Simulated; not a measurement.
**Geometry relaxation of Rb**

Rb (P6₃/mmc, 2 atoms in the cell), computed with DFT r2SCAN, scalar-relativistic, plane waves, PAW, no spin polarisation.

The structure was built on a prototype by a generator; it need not be a known phase. Figures and captions count atoms from 1; the log counts them from 0 in places.

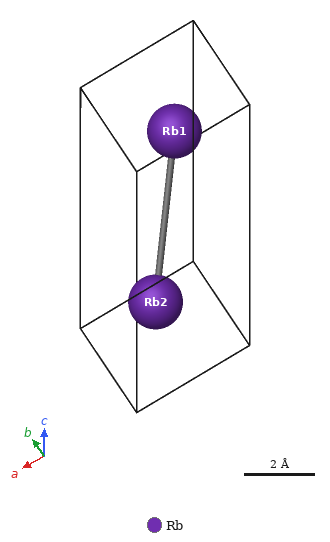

Fig. 1: The structure as given in the input (ball-and-stick view of the cell of the calculation, seen at an oblique angle; atoms are numbered from 1 in the order of the input). Near neighbours in the crystal (not all of them lie inside the picture): Rb has 12 Rb at 4.98 Å.

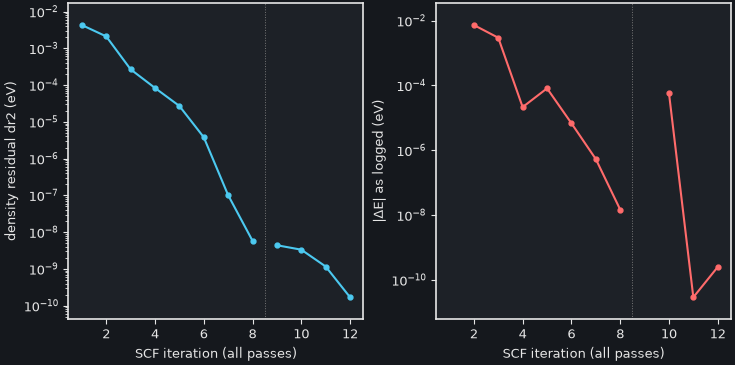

Fig. 2: Convergence of the self-consistent field: density residual dr2 and size of the energy change against the SCF iteration. The dotted lines part the SCF passes of the relaxation: geometry steps, rejected trials and re-solves on a re-selected basis. The passes take 8 and 4 iterations.

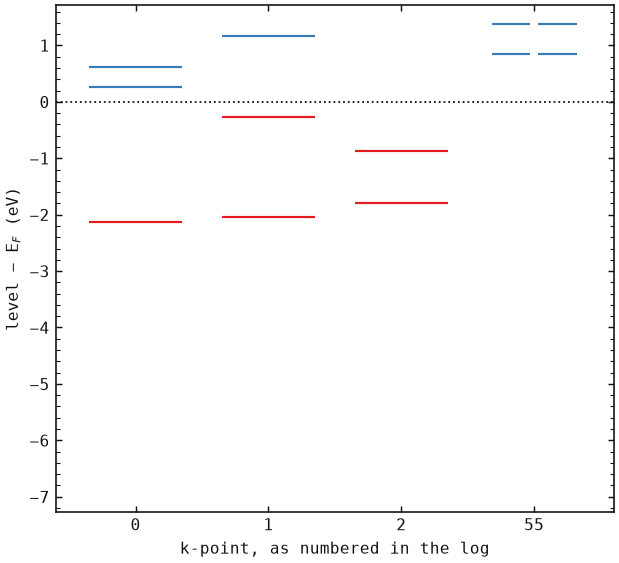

Fig. 3: Kohn–Sham levels near the Fermi level (dotted) at the few k-points that the log prints; levels within 0.02 eV of each other stand side by side. The system is metallic on the full mesh.

The input and output of the run follow.

Input file
```yaml
crystal:
  lattice:
    - [4.9797773258, 0.0, 0.0]
    - [-2.4898886629, 4.3126136693, 0.0]
    - [0.0, 0.0, 8.1336362988]
  atoms:
    - { symbol: Rb, position: [0.3333333333, 0.6666666667, 0.75] }
    - { symbol: Rb, position: [0.6666666667, 0.3333333333, 0.25] }
basis:
  ecutwfc: 600
  ecutrho_ratio: 5
kpoints:
  mp_grid: { grid: [10, 10, 6] }
hamiltonian:
  xc: r2scan
scf:
  occupations: { method: gaussian, width: 0.05 }
output:
  forces: true
  stress: true
  eigenvalues: true
relax:
  f_tol: 0.02
  max_steps: 40
  cell: { stress_tol: 0.2, fix: [volume] }
```

What the program printed
```
Engine: dft, x86_64-unknown-linux-gnu
Pseudopotentials: kind: paw
Pseudopotential: Rb, paw, valence charge 9, recommended cutoff 500 eV (meta_gga), Rb.paw
Functional definition: r2SCAN
  parameter k0 = 0.174
  parameter k1 = 0.065
  parameter a1 = 4.9479
  exchange = r2scan_x(k0 = k0, k1 = k1, a1 = a1)
  correlation = r2scan_c
Crystal: 2 atoms, lattice volume = 174.677 Å³
Basis set: ecut = 600 eV, 5805 PW (Γ), exchange–correlation on 180×180×300 points (64 copies of the dense FFT grid, shifted against one another)
Bands: 13, of which v1, the nominal top of the filled ones, is band 9 counted from 1 (8 counted from 0)
Symmetry: 24 space group operations
Space group: P63/mmc (ITA 194), of the structure as read, at distance tolerance 5.6e-5 Å
k-points: 56 of 600
Non-local potential: Rb, projectors of the file, l = 0: 3, l = 1: 2, l = 2: 2
PAW form: soft (Blöchl's): semilocal exchange-correlation on the pseudo side does not see the compensation charge
PAW frozen core: Rb, regenerated for the run's functional (the file was generated under x = pbe(κ = 0.804, μ = 0.2195149727645171), c = pbe(β = 0.06672455060314922))
PAW one-centre angular grid: Rb, 302 points (default); XC on 160 Gauss nodes
Initial density: superposition of atomic densities (neutral atoms: chi_scale 0, normalization atom), corrected by the library's trained network
Initial wavefunctions: pseudopotential atomic-orbital guess
Functional: x = r2scan, c = r2scan; τ floored in thin density (d = 2e-4 eV/Å³)
SCF iter   1: F=—  HF=-6555.973982 eV  |F-HF|=—  |Δ(HF+E_count)|=         —  Δρ=2.43e-3  dr2=4.30e-3  dr2_τ=1.57e-3  ethr=1.77e-3  ⟨swp⟩=7.9  Hψ=5162  notcnv=0
preconditioner: auto → Kerker (q_TF=auto, 1.868 Å⁻¹)  [metal: Δε(μ)=0.033 eV  Ē_g=2.458 eV  σ=0.050 eV  W_gap=0.35  n_scr=22 (ndim 8)  ℏωp=4.0 eV  f_vac=0.000  D(μ)=1.81/eV (n_scr^D=2)]
SCF iter   2: F=—  HF=-6555.981308 eV  |F-HF|=—  |Δ(HF+E_count)|=   7.33e-3  Δρ=1.62e-3  dr2=2.11e-3  dr2_τ=1.45e-4  ethr=2.39e-5  ⟨swp⟩=2.0  Hψ=1893  notcnv=0  defer=12
SCF iter   3: F=—  HF=-6555.984278 eV  |F-HF|=—  |Δ(HF+E_count)|=   2.97e-3  Δρ=4.87e-4  dr2=2.68e-4  dr2_τ=1.46e-4  ethr=1.17e-5  ⟨swp⟩=2.0  Hψ=1320  notcnv=0  defer=12
SCF iter   4: F=—  HF=-6555.984257 eV  |F-HF|=—  |Δ(HF+E_count)|=   2.15e-5  Δρ=1.23e-4  dr2=8.35e-5  dr2_τ=1.56e-5  ethr=1.49e-6  ⟨swp⟩=2.8  Hψ=1125  notcnv=0  defer=12
SCF iter   5: F=—  HF=-6555.984338 eV  |F-HF|=—  |Δ(HF+E_count)|=   8.15e-5  Δρ=7.85e-5  dr2=2.70e-5  dr2_τ=2.48e-6  ethr=4.64e-7  ⟨swp⟩=1.7  Hψ=775  notcnv=0  defer=12
SCF iter   6: F=—  HF=-6555.984345 eV  |F-HF|=—  |Δ(HF+E_count)|=   6.84e-6  Δρ=6.19e-5  dr2=3.81e-6  dr2_τ=1.59e-6  ethr=1.50e-7  ⟨swp⟩=2.7  Hψ=1115  notcnv=0  defer=12
SCF iter   7: F=—  HF=-6555.984344 eV  |F-HF|=—  |Δ(HF+E_count)|=   5.36e-7  Δρ=8.88e-6  dr2=1.01e-7  dr2_τ=2.86e-9  ethr=2.12e-8  ⟨swp⟩=2.7  Hψ=1115  notcnv=0  defer=12
SCF iter   8: F=-6555.984344 eV  HF=-6555.984344 eV  |F-HF|=7.30e-10  |Δ(HF+E_count)|=   1.48e-8  Δρ=2.60e-6  dr2=5.81e-9  dr2_τ=3.71e-9  ethr=5.56e-10  ⟨swp⟩=7.1  Hψ=3951  notcnv=0
SCF 1 converged in 8 iterations: F = -6555.984344 eV  dr2 = 5.81e-9
  greatest PAW one-centre occupation: 0.975 electrons in one spin orbital (limit 2), on the Rb atom at site 1 (counted from 0), in its partial waves of l = 0
relax step   1: F+E_penalty+E_count = -6555.98434445 eV  Δ(F+E_penalty+E_count) = +0.000e0 eV  max|allowed force component| = 6.794e-18 eV/Å  Δτ_max = 0.0000 Å  P = +0.278 GPa  Ω = 174.677 Å³  fix = [volume]  reactions: volume +0.278 GPa  (8 SCF iters, dr2 threshold 1.00e-7 eV, accepted)
Initial density: handed on by an earlier stage of this run
Initial wavefunctions: pseudopotential atomic-orbital guess (no wavefunctions were taken with the density)
iter 1 solved again at ethr=2.71e-7 eV; its pass at ethr=3.10e-3 eV (dr2=4.89e-5 eV) is discarded
SCF iter   1: F=—  HF=-6555.984286 eV  |F-HF|=—  |Δ(HF+E_count)|=         —  Δρ=2.22e-6  dr2=4.40e-9  dr2_τ=2.56e-9  ethr=2.71e-7  ⟨swp⟩=3.2  Hψ=7445  notcnv=0
eigensolver tolerance schedule: the retry pair's looser diagonalisation over-reported the residual by 11101.86 of it (diagonalisation noise at 35.03 of the residual, at the tolerance the schedule requests for it); recorded, not acted on — ethr = c·dr2/N_el stays at c = 1.0e-1
preconditioner: auto → Kerker (q_TF=auto, 1.868 Å⁻¹)  [metal: Δε(μ)=0.032 eV  Ē_g=2.455 eV  σ=0.050 eV  W_gap=0.34  n_scr=22 (ndim 8)  ℏωp=4.0 eV  f_vac=0.000  D(μ)=1.81/eV (n_scr^D=2)]
SCF iter   2: F=—  HF=-6555.984344 eV  |F-HF|=—  |Δ(HF+E_count)|=   5.87e-5  Δρ=1.70e-6  dr2=3.33e-9  dr2_τ=1.11e-10  ethr=2.44e-11  ⟨swp⟩=4.0  Hψ=1911  notcnv=0
SCF iter   3: F=—  HF=-6555.984344 eV  |F-HF|=—  |Δ(HF+E_count)|=  2.91e-11  Δρ=6.68e-7  dr2=1.16e-9  dr2_τ=1.42e-11  ethr=1.85e-11  ⟨swp⟩=1.0  Hψ=728  notcnv=0
SCF iter   4: F=-6555.984344 eV  HF=-6555.984344 eV  |F-HF|=8.37e-11  |Δ(HF+E_count)|=  2.50e-10  Δρ=1.85e-7  dr2=1.69e-10  dr2_τ=5.06e-12  ethr=1.78e-12  ⟨swp⟩=3.9  Hψ=3881  notcnv=0
SCF 2 converged in 4 iterations: F = -6555.984344 eV  dr2 = 1.69e-10
relax step   2: F+E_penalty+E_count = -6555.98434445 eV  Δ(F+E_penalty+E_count) = -7.567e-10 eV  max|allowed force component| = 7.662e-18 eV/Å  Δτ_max = 0.0000 Å  P = +0.278 GPa  Ω = 174.677 Å³  fix = [volume]  reactions: volume +0.278 GPa  stress off target by 4.86e-2 GPa on what of the cell is left free  SCF on the basis re-selected at this cell (its energy is not comparable with the rows above)  (4 SCF iters)
basis re-selected at this cell: Δ(F+E_penalty+E_count) = -7.567e-10 eV, ΔP = +0.000 GPa vs the last step (what re-selecting the basis moved, of the pressure what is left beyond the Pulay correction that the steps carried, after the strain that the cell walked since its last selection, with what the two solves' SCF thresholds leave and, on support functions, any second-order correction that the steps lacked; it is no measure of the basis error at this ecutwfc). This SCF's stress stands 4.86e-2 GPa from its target on what of the cell is left free (relax.cell.stress_tol is 2.00e-1 GPa) and its largest allowed force component is 7.66e-18 eV/Å (relax.f_tol is 2.00e-2 eV/Å): within both
SCF converged after 4 iterations
Free energy (F): -6555.984344 eV
Harris-Foulkes:  -6555.984344 eV  (|F-HF|=8.37e-11)
Internal energy: -6555.982082 eV  (E = F + TS)
E sigma→0 (E₀):  -6555.983213 eV
Entropy (-TS):   -0.002263 eV (-1.131 meV/atom)
Fermi energy:    2.158696 eV
--- Per-component energies (eV) ---
  E_band       = -245.937249
  E_kinetic    = 382.925119
  E_local      = -1399.424128  (includes V_loc(G=0)·N_el)
  E_nonlocal   = 345.121298
  E_hartree    = 390.850699
  E_xc         = -246.250835
  E_vxc        = -297.743573  (∫ρ·V_xc dr)
  E_paw        = -5269.649803  (= ΣΔE_a)
  E_vpaw       = -75.054330  (= ΣTr[D̂ρ^β])
  E_aug_tail   = -0.000000  (compensation charges beyond the density's cutoff)
  E_vtau       = 16.536813  (kinetic-family band-sum trace: ∫τ·v_τ [+ j·A + Jᵃ·Aᵃ] dr)
  E_ewald      = -759.260578
  E_core_change = -0.293855  (= ΣΔE_core)
  E_smearing   = -0.002263  (= −TS)
  E_closure    = -0.000000  (closes the sum)
  Σ components = -6555.984344   (vs F -6555.984344, Δ=0.00e0)
--- Forces (eV/Å), atoms counted from 1 ---
  atom   1  Rb    -0.00000000     0.00000000     0.00000000
  atom   2  Rb     0.00000000    -0.00000000     0.00000000
  max |Σ_I F_I| component: 2.89e-19 eV/Å
--- Stress (GPa, compression-positive) ---
        0.302319      -0.000000       0.000000
        0.000000       0.302319       0.000000
        0.000000       0.000000       0.229434
  P = ⅓ Tr σ = 0.2780 GPa (2.780 kbar)
--- Band table (eV; the first three rows and the last of 56) ---
  k-point 0: bands = ["-27.9064", "-27.9014", "-11.4901", "-11.3928", "-11.3928", "-11.3780", "-11.3780", "-11.3776", "0.0237", "2.4201", "2.7783", "6.0592", "6.0592"]
  k-point 1: bands = ["-27.9061", "-27.9017", "-11.4827", "-11.3918", "-11.3918", "-11.3854", "-11.3790", "-11.3790", "0.1091", "1.8968", "3.3249", "5.9349", "6.0419"]
  k-point 2: bands = ["-27.9052", "-27.9026", "-11.4625", "-11.4063", "-11.3891", "-11.3891", "-11.3817", "-11.3817", "0.3600", "1.2855", "4.0202", "5.3934", "6.0391"]
  k-point 55: bands = ["-27.9002", "-27.9002", "-11.4689", "-11.4689", "-11.4404", "-11.4404", "-11.3982", "-11.3982", "3.0056", "3.0056", "3.5452", "3.5452", "3.9174"]
--- Relaxed structure (1 steps of the walk, 1 accepted, 1 SCFs on fresh bases) ---
  F+E_penalty+E_count = -6555.98434445 eV   max|allowed force component| = 7.662e-18 eV/Å   (the final SCF, on the basis selected at the relaxed cell)
  cell:  # Å, volume = 174.6768 Å³
    - [4.979777325781215, 0.0, 0.0]
    - [-2.4898886628906074, 4.312613669316269, 0.0]
    - [0.0, 0.0, 8.1336362988]
  atoms:
    - { symbol: Rb, position: [0.3333333333333333, 0.6666666666666666, 0.75] }
    - { symbol: Rb, position: [0.6666666666666666, 0.3333333333333333, 0.24999999999999997] }
```

Summary

- outcome: converged
- space group (tolerance 0.01 Å): P6₃/mmc (194)
- electrons treated: 18
- free energy: −6555.9843 eV
- Fermi energy: 2.159 eV
- gap on the k-point mesh: none (metallic)
- pressure: 0.28 GPa
- final volume: 174.68 Å³
- largest force (length of the vector) at the end: under 0.001 eV/Å
- final cell: a = 4.980 Å, b = 4.980 Å, c = 8.134 Å, α = 90.00°, β = 90.00°, γ = 120.00°
- hardware: 2 threads of an x86-64 CPU, shared host
- wall time: 14 s (CPU time 26 s)
- peak memory: 1.2 GiB
